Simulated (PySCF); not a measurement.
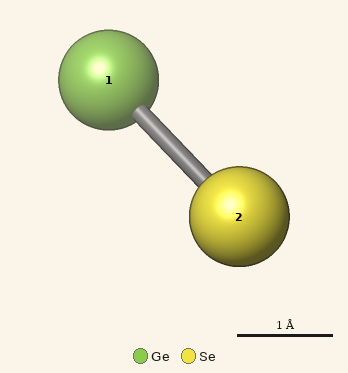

Starting structure of GeSe. Style: ball-and-stick. Shown from a free direction.

The start comes from GFN2-xTB. Its atoms were then displaced at random by about 0.03 Å.

These are results of PySCF 2.14.0, density-fitted response routines, PBE0-D3(BJ)/def2-SVP geometry optimisation, gas phase, not measurements.

```xyz
2

Ge    1.1405   -0.0839    0.0086
Se   -1.0908   -0.0038   -0.0308
```

> Where does the relaxation end?

The largest moves after the best rigid fit, 0.046 Å, are those of Ge1 and Se2. By element the largest moves are Se 0.046 Å, Ge 0.046 Å. Some distances before and after: Ge1–Se2 2.233 → 2.142 Å. The energy falls by 0.092 eV in 3 geometry steps.

The structure at the end:

```xyz
2

Ge    1.0949   -0.0823    0.0078
Se   -1.0452   -0.0054   -0.0300
```

Timing: the PBE0-D3(BJ)/def2-SVP geometry optimisation behind this (2 atoms in its input) took 4.6 s of wall time on one thread of Arm Neoverse V2, with a peak memory of 0.27 GiB. The host was shared with other jobs.
